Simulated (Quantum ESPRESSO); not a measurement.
# Al3Ga5N8 (Ga on 62 % of the Al sites, one arrangement): spectral function in the small cell's zone, part 3 of 5

Wanted: the spectral function A(k,E) of Al3Ga5N8 (Ga on 62 % of the Al sites, one arrangement) along the parent's path.

Quantum ESPRESSO 7.5; DFT, LDA, plane waves, ultrasoft GBRV pseudopotentials, scalar-relativistic.

So far. Step 3 (Self-consistent run): At this level the gap is 2.56 eV on the k-mesh of the self-consistent run, which can miss the band edges.

The structure was built from a prototype and need not be the compound's stable phase.

### Step 4. Projected DOS and spectra

projwfc.x splits the states by atom and shell, which the spectra need, since each shell has its own cross section.

projwfc.in

```
&projwfc
  prefix = 'pes'
  outdir = './tmp'
  filpdos = 'pes'
  ngauss = 0
  degauss = 0.00735
  DeltaE = 0.05
  Emin = -19.75
  Emax = 22.25
/
```

Run with:

```
$ OMP_NUM_THREADS=1 mpirun -n 4 projwfc.x -in projwfc.in > projwfc.out
```

The program printed:

```text
[banner, memory and clock lines left out]
Program PROJWFC v.7.5 starts

          URL

     ./tmp/pes.save/

     IMPORTANT: XC functional enforced from input :
     Exchange-correlation= PZ
                           (   1   1   0   0   0   0   0)
     Any further DFT definition will be discarded
     Please, verify this is what you really want

     Check: negative core charge=   -0.000001

     Gaussian broadening (read from input): ngauss,degauss=   0    0.007350

     Calling projwave ....
     one sub-group per band group will be used

     linear algebra parallelized on   4 procs

  Problem Sizes
  natomwfc =          104
  nx       =           52
  nbnd     =           90
  nkstot   =           30
  npwx     =         1287
  nkb      =          181

     Atomic states used for projection
     (read from pseudopotential files):

     state #   1: atom   1 (Al ), wfc  1 (l=0 m= 1)
     state #   2: atom   1 (Al ), wfc  2 (l=1 m= 1)
     state #   3: atom   1 (Al ), wfc  2 (l=1 m= 2)
     state #   4: atom   1 (Al ), wfc  2 (l=1 m= 3)
     state #   5: atom   2 (Ga ), wfc  1 (l=1 m= 1)
     state #   6: atom   2 (Ga ), wfc  1 (l=1 m= 2)
     state #   7: atom   2 (Ga ), wfc  1 (l=1 m= 3)
     state #   8: atom   2 (Ga ), wfc  2 (l=2 m= 1)
     state #   9: atom   2 (Ga ), wfc  2 (l=2 m= 2)
     state #  10: atom   2 (Ga ), wfc  2 (l=2 m= 3)
     state #  11: atom   2 (Ga ), wfc  2 (l=2 m= 4)
     state #  12: atom   2 (Ga ), wfc  2 (l=2 m= 5)
     state #  13: atom   2 (Ga ), wfc  3 (l=0 m= 1)
     state #  14: atom   2 (Ga ), wfc  4 (l=1 m= 1)
     state #  15: atom   2 (Ga ), wfc  4 (l=1 m= 2)
     state #  16: atom   2 (Ga ), wfc  4 (l=1 m= 3)
     state #  17: atom   3 (Ga ), wfc  1 (l=1 m= 1)
     state #  18: atom   3 (Ga ), wfc  1 (l=1 m= 2)
     state #  19: atom   3 (Ga ), wfc  1 (l=1 m= 3)
     state #  20: atom   3 (Ga ), wfc  2 (l=2 m= 1)
[...]
state #  29: atom   4 (Al ), wfc  1 (l=0 m= 1)
     state #  30: atom   4 (Al ), wfc  2 (l=1 m= 1)
     state #  31: atom   4 (Al ), wfc  2 (l=1 m= 2)
     state #  32: atom   4 (Al ), wfc  2 (l=1 m= 3)
[...]
state #  61: atom   7 (Ga ), wfc  2 (l=2 m= 2)
     state #  62: atom   7 (Ga ), wfc  2 (l=2 m= 3)
     state #  63: atom   7 (Ga ), wfc  2 (l=2 m= 4)
     state #  64: atom   7 (Ga ), wfc  2 (l=2 m= 5)
     state #  65: atom   7 (Ga ), wfc  3 (l=0 m= 1)
     state #  66: atom   7 (Ga ), wfc  4 (l=1 m= 1)
     state #  67: atom   7 (Ga ), wfc  4 (l=1 m= 2)
     state #  68: atom   7 (Ga ), wfc  4 (l=1 m= 3)
     state #  69: atom   8 (Al ), wfc  1 (l=0 m= 1)
     state #  70: atom   8 (Al ), wfc  2 (l=1 m= 1)
     state #  71: atom   8 (Al ), wfc  2 (l=1 m= 2)
     state #  72: atom   8 (Al ), wfc  2 (l=1 m= 3)
     state #  73: atom   9 (N  ), wfc  1 (l=0 m= 1)
     state #  74: atom   9 (N  ), wfc  2 (l=1 m= 1)
     state #  75: atom   9 (N  ), wfc  2 (l=1 m= 2)
     state #  76: atom   9 (N  ), wfc  2 (l=1 m= 3)
     state #  77: atom  10 (N  ), wfc  1 (l=0 m= 1)
     state #  78: atom  10 (N  ), wfc  2 (l=1 m= 1)
     state #  79: atom  10 (N  ), wfc  2 (l=1 m= 2)
     state #  80: atom  10 (N  ), wfc  2 (l=1 m= 3)
     state #  81: atom  11 (N  ), wfc  1 (l=0 m= 1)
     state #  82: atom  11 (N  ), wfc  2 (l=1 m= 1)
     state #  83: atom  11 (N  ), wfc  2 (l=1 m= 2)
     state #  84: atom  11 (N  ), wfc  2 (l=1 m= 3)
     state #  85: atom  12 (N  ), wfc  1 (l=0 m= 1)
     state #  86: atom  12 (N  ), wfc  2 (l=1 m= 1)
     state #  87: atom  12 (N  ), wfc  2 (l=1 m= 2)
     state #  88: atom  12 (N  ), wfc  2 (l=1 m= 3)
[...]
state #  97: atom  15 (N  ), wfc  1 (l=0 m= 1)
     state #  98: atom  15 (N  ), wfc  2 (l=1 m= 1)
     state #  99: atom  15 (N  ), wfc  2 (l=1 m= 2)
     state # 100: atom  15 (N  ), wfc  2 (l=1 m= 3)
     state # 101: atom  16 (N  ), wfc  1 (l=0 m= 1)
     state # 102: atom  16 (N  ), wfc  2 (l=1 m= 1)
     state # 103: atom  16 (N  ), wfc  2 (l=1 m= 2)
     state # 104: atom  16 (N  ), wfc  2 (l=1 m= 3)

 k =   0.0000000000  0.0000000000  0.0000000000
==== e(   1) =   -82.93718 eV ====
     psi = 0.248*[#   5]+0.248*[#  19]+0.248*[#  47]+0.248*[#  57]+0.001*[#   6]
          +0.001*[#  18]+0.001*[#  46]+0.001*[#  58]
    |psi|^2 = 1.000
==== e(   2) =   -82.93643 eV ====
     psi = 0.243*[#   5]+0.243*[#  19]+0.243*[#  47]+0.243*[#  57]+0.005*[#   7]
          +0.005*[#  17]+0.005*[#  45]+0.005*[#  59]+0.001*[#   6]+0.001*[#  18]
          +0.001*[#  46]+0.001*[#  58]
    |psi|^2 = 1.000
==== e(   3) =   -82.93643 eV ====
     psi = 0.243*[#   5]+0.243*[#  19]+0.243*[#  47]+0.243*[#  57]+0.005*[#   7]
          +0.005*[#  17]+0.005*[#  45]+0.005*[#  59]+0.001*[#   6]+0.001*[#  18]
          +0.001*[#  46]+0.001*[#  58]
    |psi|^2 = 1.000
==== e(   4) =   -82.93535 eV ====
     psi = 0.248*[#   5]+0.248*[#  19]+0.248*[#  47]+0.248*[#  57]+0.002*[#   6]
          +0.002*[#  18]+0.002*[#  46]+0.002*[#  58]
    |psi|^2 = 1.000
==== e(   5) =   -82.93177 eV ====
     psi = 0.250*[#   7]+0.250*[#  17]+0.250*[#  45]+0.250*[#  59]
    |psi|^2 = 1.000
==== e(   6) =   -82.93081 eV ====
     psi = 0.245*[#   7]+0.245*[#  17]+0.245*[#  45]+0.245*[#  59]+0.005*[#   5]
          +0.005*[#  19]+0.005*[#  47]+0.005*[#  57]
    |psi|^2 = 1.000
==== e(   7) =   -82.93081 eV ====
     psi = 0.245*[#   7]+0.245*[#  17]+0.245*[#  45]+0.245*[#  59]+0.005*[#   5]
          +0.005*[#  19]+0.005*[#  47]+0.005*[#  57]
    |psi|^2 = 1.000
==== e(   8) =   -82.92995 eV ====
     psi = 0.250*[#   7]+0.250*[#  17]+0.250*[#  45]+0.250*[#  59]
    |psi|^2 = 1.000
==== e(   9) =   -82.92548 eV ====
     psi = 0.248*[#   6]+0.248*[#  18]+0.248*[#  46]+0.248*[#  58]+0.001*[#   5]
          +0.001*[#  19]+0.001*[#  47]+0.001*[#  57]
    |psi|^2 = 1.000
==== e(  10) =   -82.92530 eV ====
     psi = 0.248*[#   6]+0.248*[#  18]+0.248*[#  46]+0.248*[#  58]+0.002*[#   5]
          +0.002*[#  19]+0.002*[#  47]+0.002*[#  57]
    |psi|^2 = 1.000
==== e(  11) =   -82.92530 eV ====
     psi = 0.248*[#   6]+0.248*[#  18]+0.248*[#  46]+0.248*[#  58]+0.002*[#   5]
          +0.002*[#  19]+0.002*[#  47]+0.002*[#  57]
    |psi|^2 = 1.000
==== e(  12) =   -82.92523 eV ====
     psi = 0.248*[#   6]+0.248*[#  18]+0.248*[#  46]+0.248*[#  58]+0.002*[#   5]
          +0.002*[#  19]+0.002*[#  47]+0.002*[#  57]
    |psi|^2 = 1.000
==== e(  13) =   -82.89553 eV ====
     psi = 0.998*[#  34]
    |psi|^2 = 1.000
==== e(  14) =   -82.88509 eV ====
     psi = 0.499*[#  33]+0.499*[#  35]
    |psi|^2 = 1.000
==== e(  15) =   -82.88509 eV ====
     psi = 0.499*[#  33]+0.499*[#  35]
    |psi|^2 = 1.000
==== e(  16) =    -6.35314 eV ====
[...]
+0.002*[#  96]+0.002*[#  98]+0.002*[# 100]
[...]
+0.002*[#  96]+0.002*[#  98]+0.002*[# 100]
[...]
+0.001*[#   8]+0.001*[#  60]
[...]
+0.001*[#  96]+0.001*[#  98]+0.001*[# 100]
[...]
+0.004*[#  91]+0.004*[#  95]+0.004*[#  99]
[...]
+0.001*[#  98]+0.001*[# 100]
[...]
+0.001*[# 103]+0.001*[#   8]+0.001*[#  60]
[...]
+0.001*[#  88]+0.001*[# 102]+0.001*[# 104]
[...]
+0.001*[#  88]+0.001*[# 102]+0.001*[# 104]
[...]
+0.001*[# 102]+0.001*[# 104]
[...]
+0.065*[#  48]
[...]
+0.065*[#  48]
[...]
psi = 0.248*[#  10]+0.248*[#  22]+0.248*[#  50]+0.248*[#  62]
[...]
+0.001*[#   9]+0.001*[#  24]+0.001*[#  52]+0.001*[#  61]
[...]
+0.022*[#  61]
[...]
+0.022*[#  61]
[...]
+0.019*[#  52]+0.019*[#  61]
[...]
+0.001*[#   8]+0.001*[#  60]
[...]
+0.001*[#   8]+0.001*[#  60]
[...]
+0.002*[#  39]
[...]
+0.002*[#  22]+0.002*[#  50]+0.002*[#  62]
[...]
+0.001*[#  31]
[...]
+0.002*[#  65]
[...]
+0.022*[# 102]+0.022*[# 104]
[...]
+0.001*[#  39]
[...]
+0.001*[#  23]+0.001*[#  51]
[...]
+0.014*[#  70]+0.014*[#  72]
[...]
+0.014*[#  70]+0.014*[#  72]
[...]
+0.002*[#  10]+0.002*[#  22]+0.002*[#  50]+0.002*[#  62]
[...]
+0.011*[#   2]+0.011*[#   4]+0.011*[#  70]+0.011*[#  72]
[...]
+0.011*[#   2]+0.011*[#   4]+0.011*[#  70]+0.011*[#  72]
[...]
+0.002*[#  38]
[...]
+0.001*[#  15]+0.001*[#  27]+0.001*[#  55]+0.001*[#  67]
[...]
+0.002*[#  62]
[...]
+0.002*[#  62]
[...]
+0.004*[#  12]+0.004*[#  21]+0.004*[#  49]+0.004*[#  64]
[...]
+0.001*[#  98]+0.001*[# 100]
[...]
+0.001*[#  66]
[...]
+0.001*[#  66]
[...]
+0.027*[#  73]+0.027*[#  89]+0.027*[#  93]+0.027*[#  97]
[...]
+0.027*[#  73]+0.027*[#  89]+0.027*[#  93]+0.027*[#  97]
[...]
+0.011*[#  31]+0.011*[#  43]
[...]
k =   0.1178511302  0.1178511302 -0.1178511302
[...]
+0.001*[#  46]+0.001*[#  58]
[...]
+0.001*[#  46]+0.001*[#  58]
[...]
psi = 0.250*[#   7]+0.250*[#  17]+0.250*[#  45]+0.250*[#  59]
[...]
psi = 0.250*[#   7]+0.250*[#  17]+0.250*[#  45]+0.250*[#  59]
[...]
psi = 0.999*[#  34]
[...]
psi = 0.499*[#  33]+0.499*[#  35]
[...]
psi = 0.499*[#  33]+0.499*[#  35]
[...]
+0.002*[#  77]+0.002*[#  81]+0.002*[#  85]+0.002*[# 101]
[...]
+0.002*[#  37]+0.002*[#  40]+0.001*[#  30]+0.001*[#  32]
[...]
+0.001*[#  94]+0.001*[#  96]+0.001*[#  98]+0.001*[# 100]
[...]
+0.003*[#  95]+0.003*[#  99]+0.003*[#  20]+0.003*[#  48]
[...]
+0.002*[#   8]+0.002*[#  60]+0.001*[#   1]+0.001*[#  69]
[...]
+0.001*[#  14]+0.001*[#  28]+0.001*[#  56]+0.001*[#  66]
[...]
+0.001*[#  89]+0.001*[#  93]+0.001*[#  97]+0.001*[#  31]
[...]
+0.001*[#  77]+0.001*[#  81]+0.001*[#  85]+0.001*[# 101]
[...]
+0.001*[#  23]+0.001*[#  51]+0.001*[#  39]+0.001*[#  63]
[...]
+0.001*[#  54]+0.001*[#  68]+0.001*[#  71]+0.001*[#  31]
[...]
+0.006*[#  70]+0.006*[#  72]+0.005*[#  30]+0.005*[#  32]
[...]
+0.004*[#   2]+0.004*[#   4]+0.004*[#  70]+0.004*[#  72]
[...]
+0.002*[# 101]
[...]
+0.002*[#  61]
[...]
+0.001*[#  72]
[...]
+0.001*[#  68]
[...]
+0.001*[#  43]+0.001*[#   1]+0.001*[#  69]
[...]
+0.001*[#  55]+0.001*[#  67]
[...]
+0.014*[# 102]+0
[... cut ...]
86]+0.012*[#  88]+0.012*[# 102]+0.012*[# 104]+0.006*[#  31]
[...]
+0.001*[#  21]+0.001*[#  49]+0.001*[#  64]
[...]
+0.001*[#  64]
[...]
+0.001*[# 101]
[...]
+0.001*[#  13]+0.001*[#  25]+0.001*[#  53]+0.001*[#  65]
[...]
+0.002*[#  81]+0.002*[#  85]+0.002*[# 101]
[...]
+0.002*[#  37]+0.002*[#  40]
[...]
+0.002*[#  53]+0.002*[#  65]+0.002*[#  69]
[...]
+0.002*[#  53]+0.002*[#  65]
[...]
+0.001*[#  30]+0.001*[#  32]
[...]
+0.001*[# 103]
[...]
+0.002*[#  70]+0.002*[#  72]
[...]
+0.001*[#  69]
[...]
|psi|^2 = 0.996
==== e(  68) =     7.75986 eV ====
     psi = 0.074*[#  75]+0.074*[#  91]+0.074*[#  95]+0.074*[#  99]+0.032*[#  79]
[...]
+0.001*[#  53]+0.001*[#  65]
    |psi|^2 = 0.996
==== e(  69) =     8.01444 eV ====
     psi = 0.053*[#  78]+0.053*[#  80]+0.053*[#  82]+0.053*[#  84]+0.053*[#  86]
[...]
+0.001*[#  53]+0.001*[#  65]
    |psi|^2 = 0.992
==== e(  70) =     8.08888 eV ====
     psi = 0.057*[#  78]+0.057*[#  80]+0.057*[#  82]+0.057*[#  84]+0.057*[#  86]
[...]
+0.001*[#  70]+0.001*[#  72]
    |psi|^2 = 0.993
==== e(  71) =     8.26983 eV ====
     psi = 0.053*[#  74]+0.053*[#  76]+0.053*[#  90]+0.053*[#  92]+0.053*[#  94]
[...]
|psi|^2 = 0.992
==== e(  72) =     8.49586 eV ====
     psi = 0.045*[#  75]+0.045*[#  91]+0.045*[#  95]+0.045*[#  99]+0.037*[#  74]
[...]
+0.001*[#  24]+0.001*[#  52]+0.001*[#  61]
    |psi|^2 = 0.993
==== e(  73) =    14.46760 eV ====
     psi = 0.050*[#   2]+0.050*[#   4]+0.050*[#  70]+0.050*[#  72]+0.044*[#  14]
[...]
+0.002*[#  67]+0.001*[#   3]+0.001*[#  71]
    |psi|^2 = 0.933
==== e(  74) =    14.48466 eV ====
     psi = 0.058*[#  30]+0.058*[#  32]+0.046*[#  16]+0.046*[#  26]+0.046*[#  54]
[...]
+0.001*[#  55]+0.001*[#  67]+0.001*[#  31]
    |psi|^2 = 0.928
==== e(  75) =    15.16460 eV ====
     psi = 0.081*[#  43]+0.055*[#   3]+0.055*[#  71]+0.043*[#  13]+0.043*[#  25]
          +0.043*[#  53]+0.043*[#  65]+0.035*[#  31]+0.028*[#  73]+0.028*[#  89]
          +0.028*[#  93]+0.028*[#  97]+0.027*[#  79]+0.027*[#  83]+0.027*[#  87]
          +0.027*[# 103]+0.021*[#  75]+0.021*[#  91]+0.021*[#  95]+0.021*[#  99]
          +0.021*[#  77]+0.021*[#  81]+0.021*[#  85]+0.021*[# 101]+0.009*[#  78]
          +0.009*[#  80]+0.009*[#  82]+0.009*[#  84]+0.009*[#  86]+0.009*[#  88]
          +0.009*[# 102]+0.009*[# 104]+0.005*[#  74]+0.005*[#  76]+0.005*[#  90]
          +0.005*[#  92]+0.005*[#  94]+0.005*[#  96]+0.005*[#  98]+0.005*[# 100]
          +0.004*[#  42]+0.004*[#  44]+0.004*[#  14]+0.004*[#  28]+0.004*[#  56]
          +0.004*[#  66]+0.003*[#  16]+0.003*[#  26]
```

Elapsed: 2.6 s, on 4 MPI ranks of Intel Xeon 6975P-C (Granite Rapids), shared host.

This step gave:

| Item | Value |
| --- | --- |
| zero of energy | valence-band maximum |
| gap from the DOS mesh | 2.559 eV |
| share of occupied states in no projected shell | 0.0023 of the occupied states in the window |

The DOS has structure finer than the step of the table below, so its rows give means over 2 eV, whole bins alone (the curve runs from -17.2 to 9.37 eV). Peaks (eV: height): total -14.4: 26.2, -13.0: 116; N 2p -2.8: 7.80, -2.1: 10.2, -1.3: 10.2, -0.9: 9.82; Ga 3d -13.0: 114; Ga 4p -14.4: 2.01, 5.5: 1.84, 6.1: 2.00, 7.8: 2.15; N 2s -14.4: 9.54, -14.1: 8.36, -11.7: 4.01, -11.3: 5.25.

Table of DOS by E, zero at the valence-band maximum; means over each step; 7 of 8 lines; values in states/eV/cell:

```
E (eV)    total     N 2p    Ga 3d   Ga 4p     N 2s    Ga 4s   Al 3p
   -16    0.467  0.00297   0.0311  0.0327    0.232   0.0755  0.0376
   -14     18.4    0.173     14.0   0.549     2.79    0.263   0.466
   -12     14.1    0.162     10.7   0.597     2.03    0.176   0.370
   -10  0.00127        0   5.2e-4  1.5e-4   5.1e-4        0  5.6e-5
    -8  0.00397  0.00207        0  4.5e-4        0   9.8e-4  4.4e-4
    -6     4.98     2.82   0.0428   0.448    0.188    0.996   0.255
    -4     4.92     3.13   0.0621   0.690    0.261    0.234   0.282
    -2     10.7     8.18    0.105    1.28    0.144    0.176   0.592
     0     3.45     3.02   0.0511   0.252   0.0147   0.0126  0.0586
     2   0.0109   8.3e-4        0  4.0e-4  0.00430  0.00323  1.2e-4
     4     1.84    0.276  0.00483   0.469    0.417    0.158   0.307
     6     6.21     1.28   0.0131    1.46    0.894    0.763    1.04
     8     5.78     1.33  0.00669    1.07    0.221     1.47   0.557
```

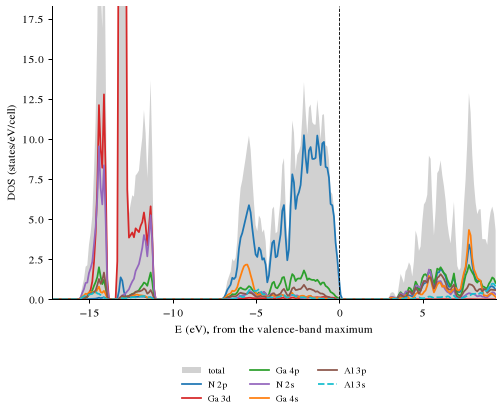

DOS, plotted against E. The peaks of deep states run off the scale.

This run's widths, added to any smearing of the DOS itself: Gaussian 0.45 eV, Lorentzian 0.1 eV plus 0.03 an eV of depth. The intensity by binding energy, zero at the valence-band maximum; values in % of the maximum within 13 eV:

```
binding energy (eV)  21.2 eV  40.8 eV  150 eV  1486.7 eV  8047.8 eV
                  0     20.5     20.6   0.909      0.354       1.17
                  2     94.8     94.9    4.04       2.24       15.6
                  4     33.5     34.6    1.88       1.88       17.0
                  6     32.9     34.5    2.01       3.22       51.8
                  8    0.922     1.35   0.572      0.620       1.98
                 10    0.312     1.77    1.70       1.83       3.62
                 12        -     21.4    22.5       24.4       50.6
                 14        -     25.8    25.7       28.1       61.8
                 16        -     2.52    2.11       2.42       7.14
```

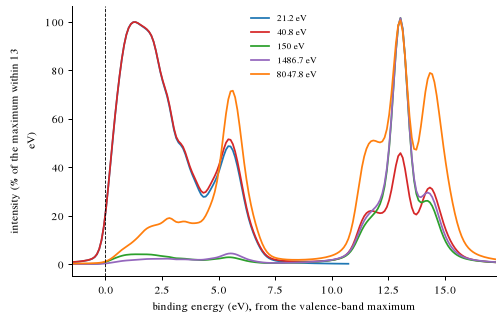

Intensity against binding energy.

Maxima picked by a test of local sharpness, so broad peaks and shoulders can be missing; peaks within 0.45 eV of a curve's cut are left out. Valence peaks, by row:

```
photon energy (eV)  binding energy (eV)  height (% of the maximum within 13 eV)  main shell  its share (%)
              21.2                5.456                                   48.92        N 2p          97.08
              21.2                1.306                                     100        N 2p          98.03
              40.8                14.31                                    31.7        N 2s          68.39
              40.8                13.01                                   45.97       Ga 3d          81.82
              40.8                11.76                                   22.06        N 2s          60.35
              40.8                5.456                                   51.74        N 2p          92.35
              40.8                1.306                                     100        N 2p          98.61
               150                14.21                                   26.27       Ga 3d          83.41
               150                13.01                                   101.8       Ga 3d          99.04
              1487                14.26                                   29.63       Ga 3d           72.5
              1487                13.01                                   101.7       Ga 3d          98.36
              1487                5.556                                   4.505       Ga 4s          58.54
              8048                14.36                                   79.23        N 2s           52.7
              8048                13.01                                     101       Ga 3d          86.04
              8048                11.86                                   51.09        N 2s          47.21
              8048                5.606                                   71.94       Ga 4s          87.53
              8048                3.456                                   17.71       Ga 4s          55.06
              8048                2.806                                   19.12       Ga 4s          54.48
```

The intensity has structure finer than the step of the table below, so its rows give means over 2 eV, whole bins alone (the curve runs from -17.2 to 1.47 eV). Peaks (eV: height): Al K-beta -14.3: 83.3, -11.9: 60.1, -2.1: 99.9; Al K-beta, E along x -14.3: 85.2, -11.9: 57.4, -2.1: 99.7; Al K-beta, E along y -14.3: 82.4, -11.9: 61.4, -5.6: 49.9, -2.1: 100; Al K-beta, E along z -14.3: 82.4, -11.9: 61.4, -5.6: 49.9, -2.1: 100; Al L2,3 -14.7: 52.6, -11.9: 28.1, -5.0: 99.8.

Shapes are the site's partial DOS without matrix elements, which overweights lines from ligand s bands. Table of intensity by emission energy less the core level's binding energy, zero at the valence-band maximum; means over each step; 7 of 14 lines; values in % of the unpolarised maximum:

```
emission energy less the core level's binding energy (eV)  Al K-beta  Al K-beta, E along x  Al K-beta, E along y  Al K-beta, E along z  Al L2,3  Ga K-beta valence  Ga K-beta valence, E along x
                                                      -16       19.1                  18.2                  19.5                  19.5     15.2               19.4                          19.6
                                                      -14       62.9                  63.9                  62.4                  62.4     29.7               38.5                          38.7
                                                      -12       50.2                  48.1                  51.3                  51.3     21.9               39.6                          40.5
                                                      -10       10.9                  10.4                  11.2                  11.2     2.67               21.4                          21.7
                                                       -8       6.38                  5.44                  6.85                  6.85     1.36               17.5                          18.3
                                                       -6       38.0                  35.6                  39.2                  39.2     45.9               43.1                          43.9
                                                       -4       53.8                  59.1                  51.1                  51.1     54.2               74.6                          72.9
                                                       -2       86.8                  86.1                  87.1                  87.1     26.9               93.7                          94.2
                                                        0       17.9                  17.3                  18.1                  18.1     2.67               42.0                          42.3
```

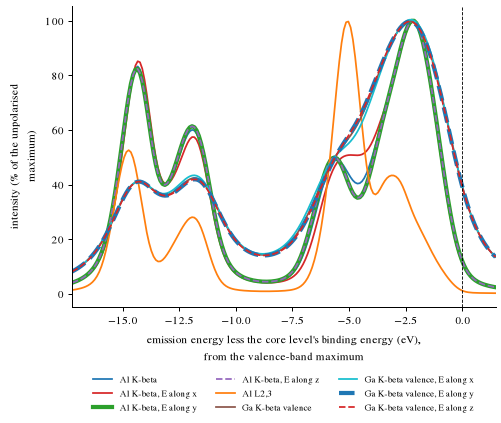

Intensity against emission energy less the core level's binding energy.

Window up to 9.4 eV. Shell moments, by row:

```
element  shell  occupied states an atom  centre of occupied part (eV)  rms width of occupied part (eV)  centre up to the window's top (eV)  rms width up to the window's top (eV)
     Ga     4p                    1.539                        -6.081                            4.907                             -0.2206                                  7.384
      N     2s                    1.415                        -12.36                            3.196                              -8.311                                  8.118
     Ga     3d                    9.987                        -12.95                            1.253                              -12.93                                  1.395
     Ga     4s                   0.7734                        -7.322                            4.102                              0.7359                                  7.702
     Al     3p                    1.375                        -7.505                            5.231                             -0.5461                                  7.996
      N     2p                    4.371                        -2.865                            2.224                              -1.419                                  4.058
     Al     3s                   0.6095                        -7.595                            4.749                             -0.9564                                  8.503
```

(Continued in part 4 of 5.)

[Logs are printed without paths, hosts, clocks, repeated set-up lines and the standing remarks that a program may print on its own settings, such as how far it seeks lower states.]

[Hosts, paths, dates, database ids (printed as entryN), source tags and the programs' standing remarks are cut or masked in the printed files.]

[Maps of the electrostatic potential energy from the unnamed code leave out the sawtooth potential of an applied field or a dipole correction, so their vacuum need not be flat; work functions include it.]
